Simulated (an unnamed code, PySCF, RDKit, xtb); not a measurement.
# CH8FNSi2: which of the isomers drawn lies lowest?, part 2 of 2

A sample of isomers of CH8FNSi2 is drawn. Aim: find which of them has the lowest free energy at 298.15 K, then its properties. The sample is small against all isomers, and the most stable one of this formula need not be in it.

xtb, the unnamed code and PySCF; isolated molecules. The steps go on from the part before.

## (11) c607a at CCSD(T)/def2-SVP

The input, input.yaml:

```yaml
crystal:
  periodic: [false, false, false]
  atoms:
    - symbol: C
      position_ang: [-0.938683, -0.768678, -0.113608]
    - symbol: F
      position_ang: [2.252987, -0.152923, 1.299720]
    - symbol: "N"
      position_ang: [0.264706, -0.125158, -0.666396]
    - symbol: Si
      position_ang: [-0.001960, 1.310510, -1.648571]
    - symbol: Si
      position_ang: [1.819757, -0.701579, -0.176741]
    - symbol: H
      position_ang: [-1.388732, -0.184580, 0.709744]
    - symbol: H
      position_ang: [-0.702314, -1.769972, 0.281549]
    - symbol: H
      position_ang: [-1.711075, -0.902394, -0.891526]
    - symbol: H
      position_ang: [1.317260, 1.794725, -2.136299]
    - symbol: H
      position_ang: [-0.675367, 2.392796, -0.867845]
    - symbol: H
      position_ang: [-0.888685, 0.973812, -2.802910]
    - symbol: H
      position_ang: [1.770066, -2.181330, -0.056018]
    - symbol: H
      position_ang: [2.841921, -0.215854, -1.133206]
basis:
  gaussian:
    orbitals: def2-SVP
correlation:
  method: ccsd_t
  frozen_orbitals: {Si: 5, C: 1, H: 0, F: 1, "N": 1}
```

Started as:

```
$ dft run input.yaml --threads 2 --pin off --max-ram 4350MiB --events-out events.jsonl --progress --plain --runs-dir runs
```

Output, shortened:

```text
Warning: RAYON_NUM_THREADS=2 ignored (pool sized by the plan → 2); use --threads N
Functional definition: HF
  name "HF"
[...]
1157 factors; integrals over basis functions are off by at most 1.4e-3 eV
[...]
mean field -21062.79536798 eV, -774.0434528979 hartree, gradient 1.5e-6 eV, S^2 0.000000; 0 other end points of the search recorded, 0 dependent functions left out
13 core orbitals not correlated: weight in the atoms' cores, before any rotation towards them, 1.000 or more for the frozen orbitals, at most 0.000 for the correlated occupied ones
reference -21062.79536798 eV, -774.0434528979 hartree; 16, 16 occupied and 89, 89 virtual orbitals, 1157 factors
second order -19.00421471 eV of doubles, -0.00000000 eV of singles
cycle   1  -19.94364601 eV  change   -9.4e-1 eV  update   1.0e-1
[...]
cycle   9  -20.63030021 eV  change   -1.3e-5 eV  update   1.7e-5
perturbative correction -0.49041453 eV, -0.0180224014 hartree
Total energy: -21083.91608272 eV, -774.8196248485 hartree
```

Run time: 18 s. Hardware: 2 threads of Intel Xeon at 2.70GHz, shared host; peak memory 0.62 GiB.

## (12) Putting it together

Energies in kcal/mol from c008d; G adds the thermal terms to the CCSD(T)/def2-SVP + MP2/def2-TZVPP - MP2/def2-SVP energy. The columns left of the relaxed level are at the tight-binding geometries.

| label | SMILES | spin | GFN2-xTB | HF/STO-3G | r2SCAN-D4/def2-SVP | B3LYP/def2-SVP | HF/def2-SVP | MP2/def2-SVP | CCSD(T)/def2-SVP + MP2/def2-TZVPP - MP2/def2-SVP | G | share at equilibrium | T1 |
| --- | --- | --- | --- | --- | --- | --- | --- | --- | --- | --- | --- | --- |
| c008d | N[Si@H](F)C[SiH3] | singlet | 0.0 | 0.0 | 0.0 | 0.0 | 0.0 | 0.0 | 0.0 | 0.0 | 100.0 % | 0.011 |
| c607a | CN([SiH3])[SiH2]F | singlet | -26.5 | 3.1 | 10.3 | 7.6 | 6.3 | 6.9 | 9.2 | 9.2 | < 0.1 % | 0.011 |
| c172c | CN[Si@H](F)[SiH3] | singlet | 1.4 | 12.0 | 22.7 | 18.4 | 21.5 | 22.9 | 24.2 | 24.3 | < 0.1 % | 0.012 |

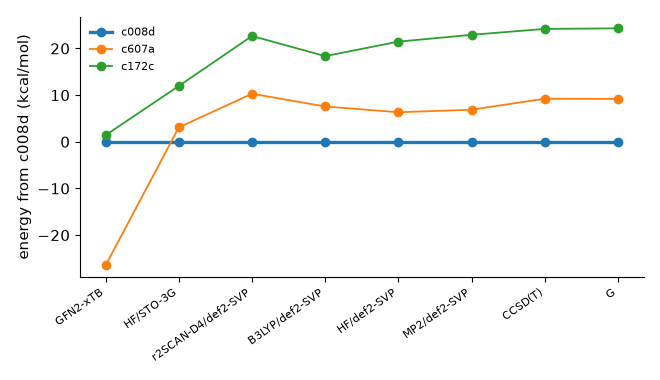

The finalists at each level, measured from c008d.

Lowest found: c008d, `N[Si@H](F)C[SiH3]`, a singlet. Bond lengths: C1–Si4 1.870 Å, F2–Si4 1.641 Å, N3–Si4 1.716 Å, C1–Si5 1.892 Å, N3–H6 1.015 Å, N3–H7 1.016 Å, Si4–H8 1.485 Å, C1–H9 1.104 Å, C1–H10 1.105 Å, Si5–H11 1.493 Å, Si5–H12 1.490 Å, Si5–H13 1.496 Å. Some angles: C1–Si4–F2 106.2°, C1–Si4–N3 110.3°, F2–Si4–N3 113.1°, Si4–C1–Si5 117.1°, C1–Si4–H8 113.9°, F2–Si4–H8 105.5°, N3–Si4–H8 107.9°, Si4–C1–H9 108.3°, Si4–C1–H10 108.2°, Si5–C1–H9 108.5°.

```xyz
13

C    -0.5128    0.6907   -0.3393
F    -2.8959    2.0594   -0.9278
N    -0.6175    2.8190   -2.3703
Si   -1.5218    1.5444   -1.6625
Si   -0.0466    1.7130    1.1828
H    -0.9220    3.2503   -3.2378
H    -0.0907    3.4751   -1.8014
H    -1.9695    0.6424   -2.7540
H     0.4138    0.3085   -0.8025
H    -1.0804   -0.1892    0.0127
H     0.8734    0.9416    2.0704
H    -1.2583    2.0931    1.9624
H     0.6583    2.9662    0.7704
```

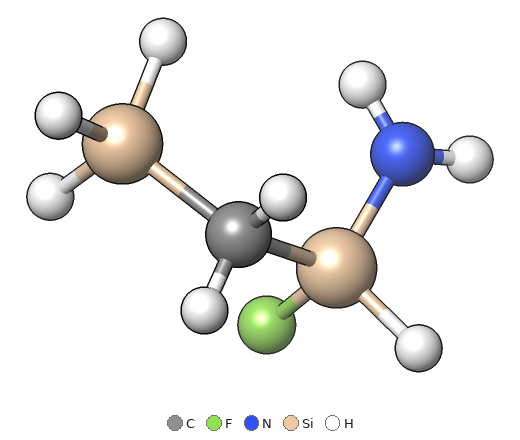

The lowest structure found, seen from a chosen angle (carbon grey, fluorine green, nitrogen blue, silicon light orange, hydrogen white).

## (13) Density, orbitals and dipole (PBE0/def2-SVPD)

The input, input.yaml:

```yaml
crystal:
  periodic: [false, false, false]
  atoms:
    - {symbol: C, position_ang: [-0.512840, 0.690739, -0.339312]}
    - {symbol: F, position_ang: [-2.895910, 2.059367, -0.927802]}
    - {symbol: N, position_ang: [-0.617517, 2.819036, -2.370284]}
    - {symbol: Si, position_ang: [-1.521831, 1.544381, -1.662530]}
    - {symbol: Si, position_ang: [-0.046605, 1.713018, 1.182799]}
    - {symbol: H, position_ang: [-0.921990, 3.250274, -3.237752]}
    - {symbol: H, position_ang: [-0.090671, 3.475130, -1.801445]}
    - {symbol: H, position_ang: [-1.969512, 0.642393, -2.753968]}
    - {symbol: H, position_ang: [0.413791, 0.308507, -0.802482]}
    - {symbol: H, position_ang: [-1.080363, -0.189203, 0.012716]}
    - {symbol: H, position_ang: [0.873381, 0.941630, 2.070392]}
    - {symbol: H, position_ang: [-1.258262, 2.093143, 1.962403]}
    - {symbol: H, position_ang: [0.658276, 2.966244, 0.770439]}
basis:
  gaussian:
    orbitals: def2-SVPD
hamiltonian:
  xc: {name: PBE0}
output:
  forces: true
  orbitals: {seedname: orbitals}
```

Started as:

```
$ dft run input.yaml --threads 2 --pin off --max-ram 4350MiB --events-out events.jsonl --progress --plain --runs-dir runs
```

Output, shortened:

```text
Warning: RAYON_NUM_THREADS=2 ignored (pool sized by the plan → 2); use --threads N
Functional definition: PBE0
  name "PBE0"
[...]
1531 factors; their error is unknown
[...]
mean field -21111.52942663 eV, -775.8343965199 hartree, gradient 4.2e-5 eV, S^2 0.000000; 0 other end points of the search recorded, 0 dependent functions left out
[...]
reference -21111.52946652 eV, -775.8343979860 hartree; 29, 29 occupied and 146, 146 virtual orbitals, 1531 factors
Total energy: -21111.52946652 eV, -775.8343979860 hartree
Atom 0 at    -0.512840     0.690739    -0.339312 Å, force    -0.049711     0.032472     0.003310 eV/Å
Atom 1 at    -2.895910     2.059367    -0.927802 Å, force    -0.215646     0.043858     0.083445 eV/Å
Atom 2 at    -0.617517     2.819036    -2.370284 Å, force    -0.006884     0.231745    -0.073056 eV/Å
Atom 3 at    -1.521831     1.544381    -1.662530 Å, force     0.377289    -0.147548     0.097638 eV/Å
Atom 4 at    -0.046605     1.713018     1.182799 Å, force    -0.042661    -0.016267    -0.124699 eV/Å
Atom 5 at    -0.921990     3.250274    -3.237752 Å, force     0.075034    -0.091058     0.157262 eV/Å
Atom 6 at    -0.090671     3.475130    -1.801445 Å, force    -0.068961    -0.129672    -0.090389 eV/Å
Atom 7 at    -1.969512     0.642393    -2.753968 Å, force    -0.039930     0.013751    -0.020468 eV/Å
Atom 8 at     0.413791     0.308507    -0.802482 Å, force    -0.045937     0.025804     0.003719 eV/Å
Atom 9 at    -1.080363    -0.189203     0.012716 Å, force     0.019143     0.043381    -0.025176 eV/Å
Atom 10 at     0.873381     0.941630     2.070392 Å, force     0.012399    -0.022275    -0.002852 eV/Å
Atom 11 at    -1.258262     2.093143     1.962403 Å, force    -0.024030    -0.000708     0.006761 eV/Å
Atom 12 at     0.658276     2.966244     0.770439 Å, force     0.009893     0.016514    -0.015496 eV/Å
Dipole moment:     0.322413    -0.005989    -0.192838 e Å
```

It took 8.7 s on 2 threads of Intel Xeon at 2.70GHz, shared host; peak memory 0.48 GiB.

## (14) Electronic excitations (TD-PBE0/def2-SVPD)

An in-house driver calls PySCF's response routines at TD-PBE0/def2-SVPD; it has no typed input.

Output:

```text
coarse grid: 11448 points
cycle   1  E = -775.6634359119  dE =  8.342e-02  |g| = 6.323e-01  |ddm| = 4.082e+00
cycle   2  E = -775.5952857722  dE =  6.815e-02  |g| = 8.908e-01  |ddm| = 1.649e+00
cycle   3  E = -775.7427135682  dE = -1.474e-01  |g| = 6.878e-02  |ddm| = 8.920e-01
cycle   4  E = -775.7433903787  dE = -6.768e-04  |g| = 3.316e-02  |ddm| = 1.034e-01
cycle   5  E = -775.7436356788  dE = -2.453e-04  |g| = 5.221e-03  |ddm| = 4.490e-02
cycle   6  E = -775.7436414665  dE = -5.788e-06  |g| = 1.964e-03  |ddm| = 8.123e-03
final grid: 100632 points
cycle   7  E = -775.8344845443  dE = -1.327e-05  |g| = 7.422e-03  |ddm| = 4.874e-02
cycle   8  E = -775.8344715553  dE =  1.299e-05  |g| = 1.074e-02  |ddm| = 2.194e-02
cycle   9  E = -775.8344969362  dE = -2.538e-05  |g| = 5.282e-04  |ddm| = 1.278e-02
cycle  10  E = -775.8344969878  dE = -5.167e-08  |g| = 1.391e-04  |ddm| = 6.218e-04
cycle  11  E = -775.8344969913  dE = -3.420e-09  |g| = 3.905e-05  |ddm| = 2.031e-04
cycle  12  E = -775.8344969916  dE = -3.035e-10  |g| = 1.251e-05  |ddm| = 5.991e-05
converged SCF energy = -775.8344969916

Static polarisability (au): isotropic 73.851, principal 65.655 70.636 85.262

Singlet excitations
state   eV       nm        f      main configurations
  1   6.9505    178.4   0.03575   H->L 0.89
  2   7.6746    161.6   0.00293   H->L+1 0.85
  3   7.9198    156.5   0.00962   H-1->L 0.94
  4   7.9724    155.5   0.03653   H->L+2 0.65, H->L+3 0.22
  5   8.0586    153.9   0.00336   H->L+3 0.61, H->L+2 0.21
  6   8.2576    150.1   0.11666   H-1->L+1 0.66, H-2->L 0.23
  7   8.3556    148.4   0.01680   H->L+4 0.85
  8   8.4743    146.3   0.05082   H-2->L 0.39, H-1->L+2 0.26, H-1->L+1 0.17

Triplet excitations (Tamm-Dancoff, eV): 6.5627 7.3873 7.5549
```

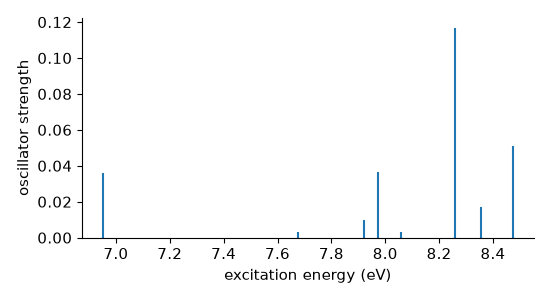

Vertical excitations as sticks.

The roots found:

| excited state | energy (eV) | strength |
| --- | --- | --- |
| 1 | 6.950 | 0.0357 |
| 2 | 7.675 | 0.0029 |
| 3 | 7.920 | 0.0096 |
| 4 | 7.972 | 0.0365 |
| 5 | 8.059 | 0.0034 |
| 6 | 8.258 | 0.1167 |
| 7 | 8.356 | 0.0168 |
| 8 | 8.474 | 0.0508 |

## (15) NMR shieldings (GIAO PBE0/pcSseg-1)

An in-house driver calls PySCF's response routines at GIAO PBE0/pcSseg-1; it has no typed input.

Output:

```text
coarse grid: 11448 points
cycle   1  E = -775.9911597602  dE =  1.152e-01  |g| = 6.802e-01  |ddm| = 3.118e+00
cycle   2  E = -775.9263977546  dE =  6.476e-02  |g| = 9.410e-01  |ddm| = 1.139e+00
cycle   3  E = -776.0763198236  dE = -1.499e-01  |g| = 6.689e-02  |ddm| = 6.846e-01
cycle   4  E = -776.0768989082  dE = -5.791e-04  |g| = 3.272e-02  |ddm| = 6.339e-02
cycle   5  E = -776.0771166931  dE = -2.178e-04  |g| = 5.249e-03  |ddm| = 2.739e-02
cycle   6  E = -776.0771218736  dE = -5.180e-06  |g| = 1.697e-03  |ddm| = 4.945e-03
final grid: 100632 points
cycle   7  E = -776.1069284744  dE = -1.558e-05  |g| = 7.435e-03  |ddm| = 1.446e-02
cycle   8  E = -776.1069180403  dE =  1.043e-05  |g| = 1.029e-02  |ddm| = 1.147e-02
cycle   9  E = -776.1069400238  dE = -2.198e-05  |g| = 5.534e-04  |ddm| = 6.586e-03
cycle  10  E = -776.1069400649  dE = -4.108e-08  |g| = 2.323e-04  |ddm| = 5.073e-04
cycle  11  E = -776.1069400736  dE = -8.692e-09  |g| = 3.630e-05  |ddm| = 1.659e-04
cycle  12  E = -776.1069400738  dE = -1.537e-10  |g| = 1.483e-05  |ddm| = 4.034e-05
converged SCF energy = -776.1069400738

GIAO shielding tensors (ppm)
atom      isotropic    diamagn.    paramagn.     s11        s22        s33       span
  0 C      192.681     262.641     -69.959    178.984    197.362    201.698     22.714
  1 F      315.921     468.613    -152.692    253.669    323.455    370.639    116.970
  2 N      228.000     316.783     -88.783    204.337    223.408    256.254     51.917
  3 Si     359.802     877.372    -517.570    331.185    353.716    394.505     63.320
  4 Si     425.513     880.537    -455.025    400.904    410.104    465.529     64.625
  5 H       29.952      25.549       4.403     23.517     25.026     41.315     17.799
  6 H       29.881      30.804      -0.923     22.798     27.589     39.257     16.458
  7 H       26.395      28.580      -2.184     23.330     23.515     32.341      9.011
  8 H       31.496      35.456      -3.961     26.914     28.468     39.104     12.190
  9 H       31.236      34.875      -3.640     26.494     28.366     38.847     12.353
 10 H       27.267      29.216      -1.949     23.740     24.975     33.086      9.347
 11 H       27.192      28.915      -1.722     23.682     25.736     32.160      8.479
 12 H       27.413      29.862      -2.449     23.522     26.833     31.885      8.362
```

Isotropic shieldings, averaged over atoms that the bond graph makes equivalent (absolute, not shifts):

| atoms | shielding (ppm) |
| --- | --- |
| C1 | 192.7 |
| F2 | 315.9 |
| N3 | 228.0 |
| Si4 | 359.8 |
| Si5 | 425.5 |
| H6, H7 | 29.92 |
| H8 | 26.40 |
| H9, H10 | 31.37 |
| H11, H12, H13 | 27.29 |

## (16) The cation at the same geometry (PBE0/def2-SVPD)

The input, input.yaml:

```yaml
crystal:
  periodic: [false, false, false]
  atoms:
    - symbol: C
      position_ang: [-0.512840, 0.690739, -0.339312]
    - symbol: F
      position_ang: [-2.895910, 2.059367, -0.927802]
    - symbol: N
      position_ang: [-0.617517, 2.819036, -2.370284]
    - symbol: Si
      position_ang: [-1.521831, 1.544381, -1.662530]
    - symbol: Si
      position_ang: [-0.046605, 1.713018, 1.182799]
    - symbol: H
      position_ang: [-0.921990, 3.250274, -3.237752]
    - symbol: H
      position_ang: [-0.090671, 3.475130, -1.801445]
    - symbol: H
      position_ang: [-1.969512, 0.642393, -2.753968]
    - symbol: H
      position_ang: [0.413791, 0.308507, -0.802482]
    - symbol: H
      position_ang: [-1.080363, -0.189203, 0.012716]
    - symbol: H
      position_ang: [0.873381, 0.941630, 2.070392]
    - symbol: H
      position_ang: [-1.258262, 2.093143, 1.962403]
    - symbol: H
      position_ang: [0.658276, 2.966244, 0.770439]
basis:
  gaussian: {orbitals: def2-SVPD}
total_charge: 1
magnetization: {spin_polarized: true, initial_magnetization: 1}
hamiltonian: {xc: {name: PBE0}}
```

Started as:

```
$ dft run input.yaml --threads 2 --pin off --max-ram 4350MiB --events-out events.jsonl --progress --plain --runs-dir runs
```

Output:

```text
Warning: RAYON_NUM_THREADS=2 ignored (pool sized by the plan → 2); use --threads N
[... 2 set-up lines as earlier in the session ...]
  parameter a = 0.25
  parameter kappa = 0.804
  parameter beta = 0.06672455060314922
  exchange = (1 - a)*pbe_x(kappa = kappa, mu = beta*pi^2/3) + a*exact_x
  correlation = pbe_c(beta = beta)
1531 factors; their error is unknown
mean field evaluation 1: about -21082.5065 eV, gradient 6.5e1 eV
mean field evaluation 2: about -21021.9119 eV, gradient 1.1e2 eV
mean field evaluation 4: about -21097.8171 eV, gradient 2.3e1 eV
mean field evaluation 8: about -21101.1068 eV, gradient 2.0e0 eV
mean field evaluation 16: about -21101.2898 eV, gradient 4.2e-2 eV
mean field evaluation 32: about -21101.2898 eV, gradient 3.6e-5 eV
mean field evaluation 64: about -21101.1553 eV, gradient 5.1e-2 eV
mean field -21101.28984560 eV, -775.4580988577 hartree, gradient 1.1e-5 eV, S^2 0.758231; 8 other end points of the search recorded, 0 dependent functions left out
reference -21101.28988493 eV, -775.4581003032 hartree; 29, 28 occupied and 146, 147 virtual orbitals, 1531 factors
Total energy: -21101.28988493 eV, -775.4581003032 hartree
```

It took 38 s on 2 threads of Intel Xeon at 2.70GHz, shared host; peak memory 0.68 GiB.

Difference from the parent: 10.24 eV.

## (17) The anion at the same geometry (PBE0/def2-SVPD)

The input, input.yaml:

```yaml
crystal:
  periodic: [false, false, false]
  atoms:
    - {symbol: C, position_ang: [-0.512840, 0.690739, -0.339312]}
    - {symbol: F, position_ang: [-2.895910, 2.059367, -0.927802]}
    - {symbol: N, position_ang: [-0.617517, 2.819036, -2.370284]}
    - {symbol: Si, position_ang: [-1.521831, 1.544381, -1.662530]}
    - {symbol: Si, position_ang: [-0.046605, 1.713018, 1.182799]}
    - {symbol: H, position_ang: [-0.921990, 3.250274, -3.237752]}
    - {symbol: H, position_ang: [-0.090671, 3.475130, -1.801445]}
    - {symbol: H, position_ang: [-1.969512, 0.642393, -2.753968]}
    - {symbol: H, position_ang: [0.413791, 0.308507, -0.802482]}
    - {symbol: H, position_ang: [-1.080363, -0.189203, 0.012716]}
    - {symbol: H, position_ang: [0.873381, 0.941630, 2.070392]}
    - {symbol: H, position_ang: [-1.258262, 2.093143, 1.962403]}
    - {symbol: H, position_ang: [0.658276, 2.966244, 0.770439]}
basis:
  gaussian:
    orbitals: def2-SVPD
total_charge: -1
magnetization:
  spin_polarized: true
  initial_magnetization: 1
hamiltonian:
  xc: {name: PBE0}
scf:
  lower_state_search: off
```

Started as:

```
$ dft run input.yaml --threads 2 --pin off --max-ram 4350MiB --events-out events.jsonl --progress --plain --runs-dir runs
```

Output, shortened:

```text
Warning: RAYON_NUM_THREADS=2 ignored (pool sized by the plan → 2); use --threads N
[... 2 set-up lines as earlier in the session ...]
[...]
1531 factors; their error is unknown
[...]
mean field -21110.16571851 eV, -775.7842811711 hartree, gradient 7.1e-6 eV, S^2 0.750641; 0 other end points of the search recorded, 0 dependent functions left out
reference -21110.16576406 eV, -775.7842828450 hartree; 30, 29 occupied and 145, 146 virtual orbitals, 1531 factors
Total energy: -21110.16576406 eV, -775.7842828450 hartree
Checks for a lower state left out: stability, starts, cluster_reference, orbital_swaps, neighbouring_geometries, increment
```

Run time: 11 s. Hardware: 2 threads of Intel Xeon at 2.70GHz, shared host; peak memory 0.56 GiB.

Parent less the species with the added electron: -1.36 eV. The extra electron isn't bound at this geometry, so the number measures the basis, not the molecule.

## (18) The triplet at the same geometry (PBE0/def2-SVPD)

The input, input.yaml:

```yaml
crystal:
  periodic: [false, false, false]
  atoms:
    - symbol: C
      position_ang: [-0.512840, 0.690739, -0.339312]
    - symbol: F
      position_ang: [-2.895910, 2.059367, -0.927802]
    - symbol: "N"
      position_ang: [-0.617517, 2.819036, -2.370284]
    - symbol: Si
      position_ang: [-1.521831, 1.544381, -1.662530]
    - symbol: Si
      position_ang: [-0.046605, 1.713018, 1.182799]
    - symbol: H
      position_ang: [-0.921990, 3.250274, -3.237752]
    - symbol: H
      position_ang: [-0.090671, 3.475130, -1.801445]
    - symbol: H
      position_ang: [-1.969512, 0.642393, -2.753968]
    - symbol: H
      position_ang: [0.413791, 0.308507, -0.802482]
    - symbol: H
      position_ang: [-1.080363, -0.189203, 0.012716]
    - symbol: H
      position_ang: [0.873381, 0.941630, 2.070392]
    - symbol: H
      position_ang: [-1.258262, 2.093143, 1.962403]
    - symbol: H
      position_ang: [0.658276, 2.966244, 0.770439]
basis:
  gaussian:
    orbitals: def2-SVPD
magnetization:
  spin_polarized: true
  initial_magnetization: 2
hamiltonian:
  xc: pbe0
```

Started as:

```
$ dft run input.yaml --threads 2 --pin off --max-ram 4350MiB --events-out events.jsonl --progress --plain --runs-dir runs
```

Output, shortened:

```text
Warning: RAYON_NUM_THREADS=2 ignored (pool sized by the plan → 2); use --threads N
[... 7 set-up lines as earlier in the session ...]
1531 factors; their error is unknown
mean field evaluation 1: about -21093.4776 eV, gradient 4.8e1 eV
mean field evaluation 2: about -21072.4486 eV, gradient 7.7e1 eV
mean field evaluation 4: about -21100.5095 eV, gradient 2.2e1 eV
mean field evaluation 8: about -21104.7819 eV, gradient 1.8e0 eV
mean field evaluation 16: about -21104.9586 eV, gradient 3.8e-3 eV
mean field evaluation 32: about -21104.0436 eV, gradient 4.6e0 eV
mean field -21104.95861110 eV, -775.5929235032 hartree, gradient 2.7e-5 eV, S^2 2.003234; 4 other end points of the search recorded, 0 dependent functions left out
reference -21104.95867048 eV, -775.5929256855 hartree; 30, 28 occupied and 145, 147 virtual orbitals, 1531 factors
Total energy: -21104.95867048 eV, -775.5929256855 hartree
```

It took 17 s on 2 threads of Intel Xeon at 2.70GHz, shared host; peak memory 0.63 GiB.

It lies 6.57 eV above the singlet.

## (19) Summary of results

The summary covers parts 1 to 2.

| quantity | value |
| --- | --- |
| lowest structure found | N[Si@H](F)C[SiH3], singlet |
| next finalist | CN([SiH3])[SiH2]F, singlet, 9.2 kcal/mol higher in G |
| share at equilibrium, among the finalists | 100.0 % |
| funnel | 30 starts, 30 minima at GFN2-xTB, 12 screening runs, 3 relaxed, 3 ranked |
| dipole moment (PBE0/def2-SVPD) | 1.80 D |
| HOMO energy (PBE0/def2-SVPD) | -8.06 eV |
| LUMO energy (PBE0/def2-SVPD) | 0.20 eV |
| HOMO–LUMO gap (PBE0/def2-SVPD) | 8.26 eV |
| lowest excitation (TD-PBE0/def2-SVPD) | 6.95 eV (f = 0.036) |
| strongest of the states computed, same level | 8.26 eV (f = 0.117) |
| lowest triplet excitation, same level, Tamm-Dancoff | 6.56 eV |
| vertical ionisation energy | 10.24 eV |
| vertical electron affinity | -1.36 eV (unbound: the value depends on the basis) |
| vertical triplet less singlet | +6.57 eV |

What this shows: The lowest structure found is `N[Si@H](F)C[SiH3]`. The margin of 9.2 kcal/mol over the next finalist is beyond the usual error of the last level; it says nothing of structures that weren't ranked. HF/STO-3G, r2SCAN-D4/def2-SVP, B3LYP/def2-SVP, HF/def2-SVP and MP2/def2-SVP already put its bonding pattern lowest among the structures in one piece; GFN2-xTB favours the singlet CN([SiH3])[SiH2]F (c607c, not a finalist). 8 minima inside the window were never screened. The search is not exhaustive (a finite list of starts, one conformer a finalist), so a lower isomer can't be ruled out. Patterns outside the rules of the enumeration were met only by chance.
